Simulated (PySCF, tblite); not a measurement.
**C4H11AsO2Si: geometry, infrared bands and NMR shifts**

Aim: predict the infrared bands and NMR shifts of C4H11AsO2Si (`CO[SiH2][C@](C)([AsH2])C=O`).

Programs: tblite 0.8.0 and PySCF 2.14.0, with density-fitted response routines of our own. Each step states its level of theory. These are calculated values for one molecule in the gas phase, unless marked as measured. Atoms are numbered from 0 throughout.

## Step 1: The molecule as given

19 atoms, charge 0, multiplicity 1; geometry from: force field or distance geometry start.

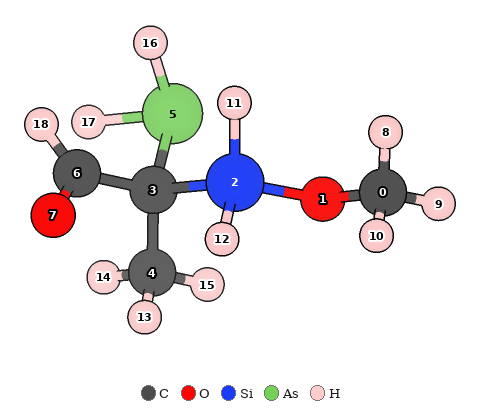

As it starts; carbon dark grey, oxygen red, silicon blue, arsenic green, hydrogen pink, atoms numbered.

## Step 2: Relaxing the molecule with GFN2-xTB

Job settings and geometry (Å):

```
{"job": {"kind": "relax", "xc": "GFN2-xTB", "basis": "xTB"}, "charge": 0, "multiplicity": 1}
C      2.698400    -0.077200    -1.749900
O      1.488900    -0.601100    -1.246900
Si     0.734100     0.602200    -0.265500
C     -0.892100    -0.060800     0.409300
C     -0.623800    -1.313200     1.278900
As    -2.040200    -0.583600    -1.120600
C     -1.571300     1.000000     1.236800
O     -1.040000     1.441000     2.256500
H      2.502000     0.796900    -2.409900
H      3.177100    -0.853400    -2.364100
H      3.396100     0.191700    -0.935100
H      0.436000     1.790300    -1.087400
H      1.600300     0.984000     0.858000
H      0.058500    -1.071700     2.117000
H     -1.579200    -1.699100     1.684500
H     -0.152700    -2.107500     0.670800
H     -2.338800     0.904600    -1.505300
H     -3.320400    -0.720000    -0.233700
H     -2.542800     1.386200     0.952100
```

Command:

```console
> OMP_NUM_THREADS=1 python probes_run.py task.json out
```

The driver reads the jobs from task.json and runs them one after another.

Output:

```text
step      E/eV     max force
  0    -718.30708    2.967
  1    -718.45724    2.878
  2    -718.55795    0.826
  3    -718.58936    0.658
  4    -718.62854    0.331
  5    -718.64362    0.328
  6    -718.66833    0.320
  7    -718.68060    0.286
  8    -718.69378    0.240
  9    -718.70266    0.227
 10    -718.71026    0.189
 11    -718.71732    0.212
 12    -718.72621    0.223
 13    -718.73662    0.310
 14    -718.74663    0.302
 15    -718.75481    0.206
 16    -718.76198    0.210
 17    -718.76813    0.201
 18    -718.77414    0.220
 19    -718.78060    0.228
 20    -718.78686    0.216
 21    -718.79273    0.234
 22    -718.79840    0.237
 23    -718.80370    0.185
 24    -718.80872    0.200
 25    -718.81432    0.215
 26    -718.82146    0.314
 27    -718.83089    0.361
 28    -718.84228    0.303
 29    -718.85363    0.249
 30    -718.86349    0.241
 31    -718.87255    0.284
 32    -718.87788    0.406
 33    -718.87906    0.931
 34    -718.88960    0.177
 35    -718.89355    0.163
 36    -718.90329    0.276
 37    -718.90760    0.205
 38    -718.91799    0.141
 39    -718.92249    0.268
 40    -718.92321    0.579
 41    -718.92893    0.163
 42    -718.93334    0.181
 43    -718.94079    0.164
 44    -718.94411    0.158
 45    -718.94709    0.306
 46    -718.95012    0.236
 47    -718.95240    0.151
 48    -718.95464    0.125
 49    -718.95728    0.110
 50    -718.96007    0.144
 51    -718.96337    0.158
 52    -718.96745    0.183
 53    -718.97133    0.202
 54    -718.96812    0.961
 55    -718.97535    0.098
 56    -718.97609    0.085
 57    -718.97762    0.127
 58    -718.97822    0.135
 59    -718.97935    0.137
 60    -718.98019    0.132
 61    -718.98127    0.114
 62    -718.98224    0.073
 63    -718.98293    0.069
 64    -718.98329    0.056
 65    -718.98355    0.075
 66    -718.98390    0.052
 67    -718.98437    0.088
 68    -718.98489    0.061
 69    -718.98531    0.062
 70    -718.98570    0.059
 71    -718.98609    0.052
 72    -718.98667    0.054
 73    -718.98709    0.047
 74    -718.98743    0.059
 75    -718.98771    0.057
 76    -718.98798    0.040
 77    -718.98819    0.025
 78    -718.98837    0.030
 79    -718.98859    0.039
 80    -718.98888    0.040
 81    -718.98921    0.044
 82    -718.98948    0.055
 83    -718.98971    0.054
 84    -718.98998    0.056
 85    -718.99034    0.044
 86    -718.99079    0.045
 87    -718.99122    0.043
 88    -718.99163    0.042
 89    -718.99209    0.048
 90    -718.99262    0.052
 91    -718.99320    0.060
 92    -718.99373    0.105
 93    -718.99423    0.077
 94    -718.99479    0.111
 95    -718.99535    0.040
 96    -718.99574    0.031
 97    -718.99597    0.033
 98    -718.99617    0.033
 99    -718.99639    0.031
100    -718.99661    0.032
101    -718.99678    0.032
102    -718.99695    0.033
103    -718.99719    0.036
104    -718.99756    0.046
105    -718.99800    0.053
106    -718.99842    0.046
107    -718.99878    0.040
108    -718.99912    0.038
109    -718.99946    0.051
110    -718.99987    0.057
111    -719.00030    0.042
112    -719.00063    0.037
113    -719.00083    0.034
114    -719.00098    0.036
115    -719.00113    0.034
116    -719.00132    0.031
117    -719.00152    0.033
118    -719.00174    0.036
119    -719.00199    0.038
120    -719.00232    0.051
121    -719.00275    0.050
122    -719.00329    0.056
123    -719.00381    0.073
124    -719.00429    0.062
125    -719.00463    0.036
126    -719.00490    0.028
127    -719.00506    0.025
128    -719.00521    0.030
129    -719.00536    0.029
130    -719.00556    0.030
131    -719.00576    0.035
132    -719.00596    0.032
133    -719.00615    0.034
134    -719.00636    0.041
135    -719.00659    0.043
136    -719.00679    0.039
137    -719.00691    0.028
138    -719.00699    0.019
139    -719.00706    0.021
140    -719.00712    0.023
141    -719.00718    0.018
142    -719.00721    0.012
143    -719.00723    0.012
144    -719.00726    0.011
145    -719.00729    0.010
146    -719.00733    0.011
147    -719.00737    0.012
148    -719.00740    0.014
149    -719.00742    0.013
150    -719.00745    0.014
151    -719.00749    0.014
152    -719.00753    0.011
153    -719.00756    0.008
```

Along the way: (not every step is listed)

```tsv
step	energy from step 0 (eV)	largest force (eV/Å)
0	0.0000	2.9675
1	-0.1502	2.8781
2	-0.2509	0.8263
3	-0.2823	0.6579
4	-0.3215	0.3307
5	-0.3365	0.3283
6	-0.3612	0.3197
7	-0.3735	0.2856
8	-0.3867	0.2403
22	-0.4913	0.2374
36	-0.5962	0.2761
50	-0.6530	0.1436
64	-0.6762	0.0558
78	-0.6813	0.0300
92	-0.6866	0.1052
106	-0.6913	0.0456
120	-0.6952	0.0508
134	-0.6993	0.0413
148	-0.7003	0.0136
149	-0.7003	0.0135
150	-0.7004	0.0139
151	-0.7004	0.0139
152	-0.7004	0.0106
153	-0.7005	0.0079
```

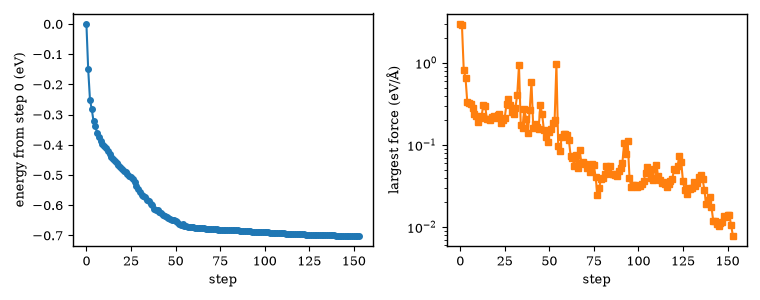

Energy and force, step by step.

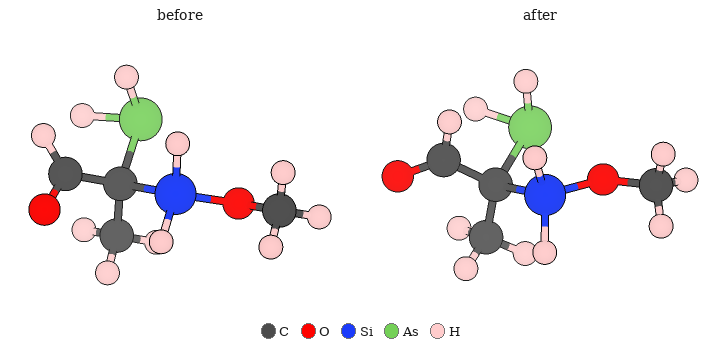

Before and after, at one scale.

Distances of close pairs at the start and the end, largest changes first:

```tsv
bond	before (Å)	after (Å)	change (Å)
O1–Si2	1.726	1.627	-0.099
As5–H16	1.566	1.503	-0.063
As5–H17	1.563	1.514	-0.050
C3–C6	1.507	1.465	-0.042
C3–As5	1.983	2.018	+0.035
C6–H18	1.084	1.116	+0.033
C6–O7	1.231	1.206	-0.026
C3–C4	1.548	1.524	-0.024
```

The end geometry stands in the next job.

## Step 3: Harmonic vibrations with GFN2-xTB

Job settings and geometry (Å):

```
{"job": {"kind": "ir", "xc": "GFN2-xTB", "basis": "xTB"}, "charge": 0, "multiplicity": 1}
C      2.363557    -0.070247    -2.062230
O      1.193885    -0.125680    -1.293717
Si     0.862838     0.774969     0.020214
C     -0.746289    -0.062385     0.583758
C     -0.517385    -1.196313     1.576008
As    -1.613697    -0.819811    -1.073323
C     -1.703170     0.923300     1.093429
O     -2.302771     0.864231     2.137791
H      2.386812     0.846534    -2.654446
H      2.371933    -0.931779    -2.728429
H      3.246524    -0.095680    -1.421874
H      0.702757     2.189029    -0.343739
H      1.910997     0.645232     1.038396
H     -0.087140    -0.818666     2.502829
H     -1.471853    -1.668870     1.821244
H      0.150795    -1.948086     1.153141
H     -1.872192     0.519852    -1.704077
H     -3.011766    -0.793091    -0.493646
H     -1.873639     1.776711     0.394284
```

Output:

```text
mode    cm-1     km/mol
  1      31.5      0.62
  2      66.6      2.25
  3      72.5      0.20
  4      96.1      1.11
  5     134.0      2.98
  6     171.6      0.54
  7     181.7      0.37
  8     197.3      0.26
  9     215.3      2.44
 10     232.1      4.24
 11     256.6      3.97
 12     283.0      7.94
 13     312.3     10.95
 14     404.0      0.31
 15     518.9     60.44
 16     580.5     50.19
 17     651.2     76.07
 18     690.2     36.26
 19     716.4     45.48
 20     738.1    139.97
 21     761.4     94.76
 22     784.1    110.79
 23     805.1    254.65
 24     918.5     36.83
 25     955.5     60.69
 26    1009.6    127.96
 27    1074.9      4.20
 28    1120.6    163.08
 29    1130.1      2.04
 30    1137.1      6.01
 31    1151.4     73.80
 32    1194.8     57.21
 33    1391.5     17.85
 34    1401.1      7.77
 35    1412.4      0.47
 36    1473.2      4.39
 37    1475.9      6.17
 38    1482.5      2.56
 39    1492.1      5.07
 40    1735.5    471.59
 41    1865.4    796.38
 42    1921.7    572.81
 43    2208.7    398.52
 44    2247.5    181.16
 45    2646.5    182.21
 46    2965.2     29.52
 47    2966.4     24.46
 48    2977.8     38.21
 49    2984.0     23.77
 50    3008.5     11.79
 51    3011.4     25.15
```

The strongest bands and the atoms that carry them (share of the mass-weighted mode):

```tsv
cm⁻¹	km/mol	atoms
805	254.7	H12 44 %, H11 42 %
1121	163.1	O1 39 %, C0 32 %
1736	471.6	C6 60 %, O7 38 %
1865	796.4	H17 97 %
1922	572.8	H16 98 %
2209	398.5	H11 71 %, H12 25 %
2248	181.2	H12 72 %, H11 26 %
2646	182.2	H18 94 %
```

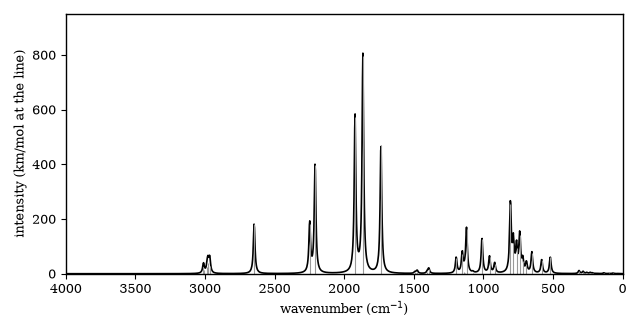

The infrared spectrum from these modes, unscaled. Lines are broadened to a width of 14 cm⁻¹ (Lorentzian).

## Step 4: NMR shieldings: PBE0/pcSseg-1

The job, as its differences from that of step 3:

```diff
@@ -1,2 +1,2 @@
-{"job": {"kind": "ir", "xc": "GFN2-xTB", "basis": "xTB"}, "charge": 0, "multiplicity": 1}
+{"job": {"kind": "nmr", "xc": "PBE0", "basis": "pcSseg-1"}, "charge": 0, "multiplicity": 1}
 C      2.363557    -0.070247    -2.062230
```

With the program's defaults for keys left out, this is: GIAO PBE0/pcSseg-1 NMR shielding, non-relativistic, gas phase.

Output:

```text
coarse grid: 72016 points
cycle   1  E = -2833.6359496503  dE =  1.766e-01  |g| = 1.198e+00  |ddm| = 3.966e+00
cycle   2  E = -2833.0612453694  dE =  5.747e-01  |g| = 2.023e+00  |ddm| = 3.249e+00
cycle   3  E = -2833.8149574449  dE = -7.537e-01  |g| = 3.679e-01  |ddm| = 2.727e+00
cycle   4  E = -2833.8356704399  dE = -2.071e-02  |g| = 1.486e-01  |ddm| = 4.064e-01
cycle   5  E = -2833.8394304457  dE = -3.760e-03  |g| = 4.424e-02  |ddm| = 1.619e-01
cycle   6  E = -2833.8397616505  dE = -3.312e-04  |g| = 8.832e-03  |ddm| = 3.846e-02
cycle   7  E = -2833.8397728386  dE = -1.119e-05  |g| = 2.695e-03  |ddm| = 1.172e-02
cycle   8  E = -2833.8397745687  dE = -1.730e-06  |g| = 8.950e-04  |ddm| = 3.608e-03
final grid: 151344 points
cycle   9  E = -2833.8398571471  dE =  1.880e-07  |g| = 1.455e-03  |ddm| = 3.272e-03
cycle  10  E = -2833.8398562641  dE =  8.830e-07  |g| = 2.581e-03  |ddm| = 3.820e-03
cycle  11  E = -2833.8398575831  dE = -1.319e-06  |g| = 2.548e-04  |ddm| = 2.464e-03
cycle  12  E = -2833.8398575976  dE = -1.450e-08  |g| = 3.207e-05  |ddm| = 2.494e-04
cycle  13  E = -2833.8398575978  dE = -1.655e-10  |g| = 7.274e-06  |ddm| = 3.384e-05
converged SCF energy = -2833.8398575978

GIAO shielding tensors (ppm)
atom      isotropic    diamagn.    paramagn.     s11        s22        s33       span
  0 C      132.475     239.576    -107.101    104.178    106.336    186.912     82.734
  1 O      332.758     402.767     -70.010    283.857    345.861    368.555     84.698
  2 Si     359.921     882.309    -522.387    318.210    341.471    420.083    101.872
  3 C      140.909     255.876    -114.968    110.614    146.376    165.735     55.121
  4 C      170.572     245.476     -74.904    157.498    170.810    183.409     25.911
  5 As    1669.390    2876.275   -1206.885   1449.864   1675.523   1882.785    432.921
  6 C       -9.808     248.878    -258.686   -117.249      1.586     86.238    203.487
  7 O     -263.298     396.668    -659.966   -785.192   -373.130    368.427   1153.619
  8 H       27.988      27.207       0.781     23.549     25.329     35.087     11.538
  9 H       27.662      27.372       0.290     23.016     25.457     34.514     11.498
 10 H       28.111      27.461       0.650     23.701     25.496     35.135     11.434
 11 H       26.763      31.033      -4.271     23.707     24.498     32.083      8.376
 12 H       27.017      31.194      -4.176     23.683     25.403     31.966      8.283
 13 H       30.088      30.536      -0.448     25.509     26.601     38.154     12.646
 14 H       30.090      31.081      -0.991     25.313     28.215     36.742     11.429
 15 H       30.177      30.721      -0.544     25.662     29.173     35.696     10.034
 16 H       28.118      30.961      -2.843     21.228     24.497     38.629     17.401
 17 H       29.010      30.752      -1.742     21.488     24.733     40.809     19.321
 18 H       21.905      30.241      -8.337     19.127     19.750     26.838      7.711
```

Run time: 42 s. Hardware: 1 thread of Arm Neoverse V2, shared host; peak memory 0.94 GiB.

The references, computed at this level on geometries of the same kind, shield at (ppm): 1H TMS 31.72, 13C TMS 186.9, 29Si TMS 349.2, 17O H2O 336.1, 75As AsH3 1989. Their shielding less the atom's gives the shift. The references are single molecules in the gas phase, so shifts against H2O, NH3, PH3, H3PO4 or CFCl3 are not on the usual liquid scales and can be off by tens of ppm. Shifts against hydride references such as AlH4− lie on their own scale. Atoms listed in one row are averaged.

```tsv
atoms	environment	σ (ppm)	δ (ppm)
C6	aldehyde carbonyl carbon	-9.8	196.7
C0	methyl carbon bonded to O	132.5	54.4
C3	fully substituted sp3 carbon bonded to As and Si, α to a carbonyl	140.9	46.0
C4	methyl carbon	170.6	16.4
H18	hydrogen on an aldehyde carbonyl carbon	21.90	9.81
H11	hydrogen on a silicon bonded to C, O	26.76	4.95
H12	hydrogen on a silicon bonded to C, O	27.02	4.70
H8, H9, H10	hydrogen on a methyl carbon bonded to O	27.92	3.80
H16, H17	hydrogen on an arsenic bonded to C	28.56	3.15
H13, H14, H15	hydrogen on a methyl carbon	30.12	1.60
O7	aldehyde oxygen	-263.3	599.4
O1	oxygen bonded to C, Si	332.8	3.3
Si2	silicon bonded to C, O, 2 H	359.9	-10.8
As5	arsenic bonded to C, 2 H	1669	319
```

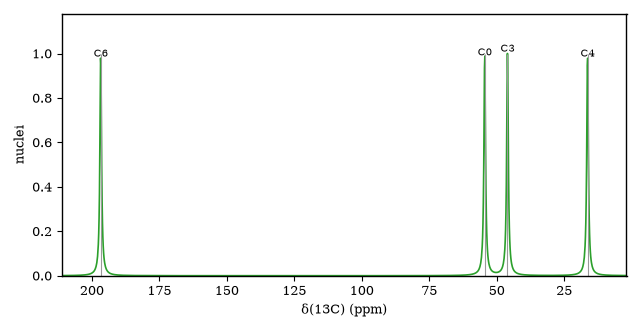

13C lines at the computed shifts, without couplings. Lines are broadened to a width of 0.72 ppm (Lorentzian).

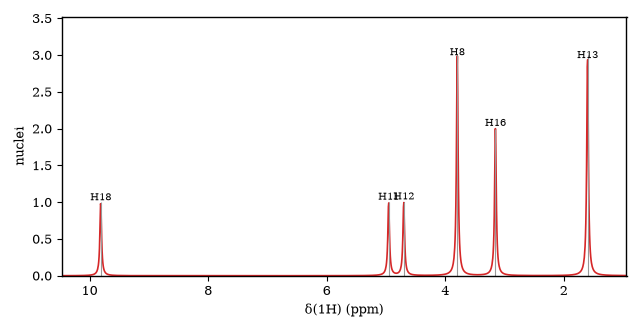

1H lines at the computed shifts, without couplings. Lines are broadened to a width of 0.03 ppm (Lorentzian).

The run also stored atomic charges by several schemes (e):

```tsv
atoms	Mulliken	IAO	Hirshfeld	ESP fit
C0	0.00	-0.20	-0.03	-0.17
O1	-0.65	-0.64	-0.21	-0.35
Si2	0.90	1.00	0.39	0.65
C3	-0.90	-0.44	-0.12	0.04
C4	-0.14	-0.41	-0.13	-0.63
As5	0.11	0.28	0.17	-0.12
C6	0.36	0.24	0.10	0.38
O7	-0.36	-0.42	-0.24	-0.46
```

Hirshfeld charges:

C0 -0.03; O1 -0.21; Si2 0.39; C3 -0.12; C4 -0.13; As5 0.17; C6 0.10; O7 -0.24; H8 0.04; H9 0.05; H10 0.04; H11 -0.08; H12 -0.08; H13 0.04; H14 0.04; H15 0.04; H16 -0.03; H17 -0.04; H18 0.02

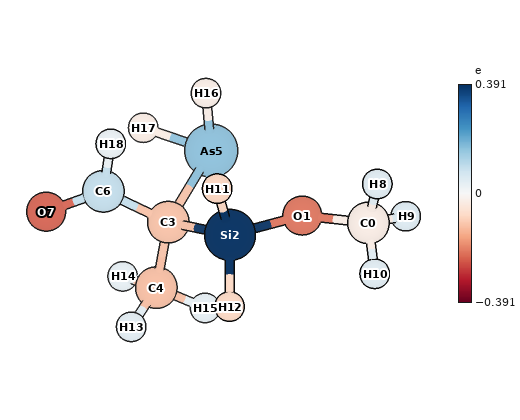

Hirshfeld charges, as colours on the atoms.

Mayer bond orders: C0–O1 0.89, O1–Si2 0.96, Si2–C3 0.79, C3–C4 1.00, C3–As5 0.91, C3–C6 0.94, C6–O7 2.00.

## Step 5: Outcome

| quantity | value |
| --- | --- |
| strongest single infrared mode (GFN2-xTB) | 1865 cm⁻¹, 796 km/mol |
| zero-point energy (GFN2-xTB) | 84.7 kcal/mol |
| 13C shifts against TMS (PBE0/pcSseg-1) | 196.7, 54.4, 46.0, 16.4 ppm |
| 1H shifts against TMS (PBE0/pcSseg-1, means over atoms taken as alike) | 9.81, 4.95, 4.70, 3.80, 3.15, 1.60 ppm |
| 17O shifts against H2O (PBE0/pcSseg-1) | 599.4, 3.3 ppm |
| 29Si shifts against TMS (PBE0/pcSseg-1) | -10.8 ppm |
| 75As shifts against AsH3 (PBE0/pcSseg-1) | 319 ppm |

What this shows: Relaxing lowered the energy by 0.700 eV in 153 steps; the close pair that moved most is O1–Si2, from 1.726 to 1.627 Å. All 51 modes are real, so the xTB geometry is a minimum. The strongest single mode, at 1865 cm⁻¹, moves mainly H17. GFN2-xTB is a fitted tight-binding method: band positions and strengths are rough. Its intensities can rank the bands wrongly. C6 (aldehyde carbonyl carbon) lies farthest downfield among carbon, at 196.7 ppm; low-lying n→π* states of the double bond to the heteroatom give a large paramagnetic term (-259 ppm). The most deshielded hydrogen is H18 (hydrogen on an aldehyde carbonyl carbon), at 9.81 ppm: the formyl region, downfield of aromatic protons. At PBE0/pcSseg-1: Shielding is most anisotropic at O7 (span 1154 ppm, paramagnetic term -660 ppm). Spin-orbit coupling is left out, which matters for shieldings and couplings at and beside the heavy atoms.
